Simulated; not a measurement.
C2H7O2 (SMILES OCC[OH2+]) (charge +1)

The calculation's input:

```
crystal:
  periodic: [false, false, false]
  atoms:
    - {symbol: C, position_ang: [0.999524, 1.489860, -0.157256]}
    - {symbol: C, position_ang: [-0.097076, 0.560381, 0.353185]}
    - {symbol: O, position_ang: [1.223249, 0.980597, -1.485893]}
    - {symbol: O, position_ang: [0.322031, -0.729117, -0.238931]}
    - {symbol: H, position_ang: [2.093569, 1.224086, -1.842026]}
    - {symbol: H, position_ang: [0.656019, 2.534406, -0.180031]}
    - {symbol: H, position_ang: [1.915610, 1.406632, 0.449660]}
    - {symbol: H, position_ang: [-1.088468, 0.818237, -0.046338]}
    - {symbol: H, position_ang: [-0.118704, 0.456635, 1.444667]}
    - {symbol: H, position_ang: [-0.414437, -1.330361, -0.456984]}
    - {symbol: H, position_ang: [0.837561, -0.301220, -1.108565]}
basis:
  gaussian:
    orbitals: def2-TZVPD
total_charge: 1
hamiltonian:
  xc: {name: PBE0}
output: {forces: true, orbitals: {seedname: orbitals}}
```

Launched as:

```sh
dft run input.yaml --threads 1 --pin off --max-ram 2610MiB --events-out events.jsonl --progress --plain --runs-dir runs
```

Geometry: r2SCAN-D4/def2-SVP.

All numbers below come from isolated molecule in a Gaussian basis; Kohn-Sham density functional theory, functional PBE0.

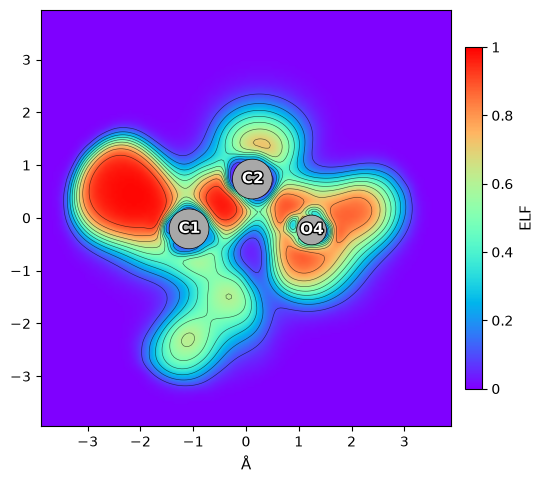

Figure 1. Electron localisation function on the plane of atoms C1, C2 and O4. Grey discs cover the atomic cores.

Q: What do the fields say about this system?

A: The plane passes through C and O nuclei. C–C (1.53 Å): the ELF peaks at about 0.95 between the atoms, as expected for a shared electron pair.

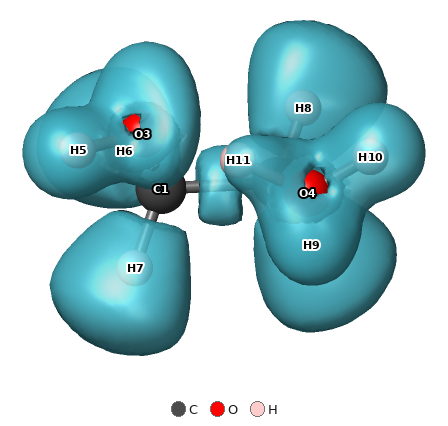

Figure 2. Isosurface of the ELF at 0.75 (cyan), seen from one side. Core shells and regions of very low density are left out.

Q: Where are the electrons localised?

A: The ELF exceeds this value in one region between bonded C–C atoms (shared pairs), four regions around hydrogen nuclei and two joined regions spread over several atoms (H, O), in which their bonds and any lone pairs are merged. Profiles from the grid: C–O (1.44 Å): the ELF peaks at about 0.90 between the atoms (a shared but strongly polarised pair).

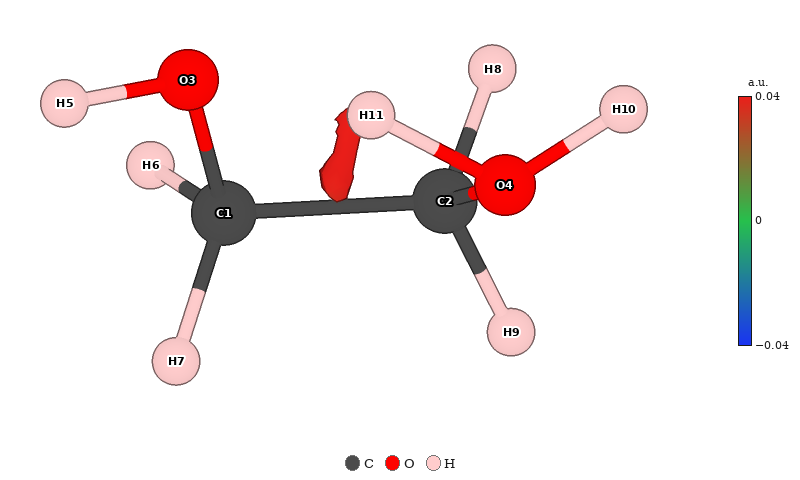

Figure 3. Non-covalent interaction (NCI) plot: the surface where the reduced density gradient is 0.4, for densities under 0.05 a.u., coloured by sign(λ₂)ρ; seen at an oblique angle.

Q: Which non-covalent interactions does the plot reveal?

A: Near H11, O4 and O3: mostly steric crowding (olive to red).

The run behind this (11 atoms in its input) needed 5.1 s of wall time on one thread of Intel Xeon 6975P-C (Granite Rapids). The host was shared, so the time is rough. The program was a development build.
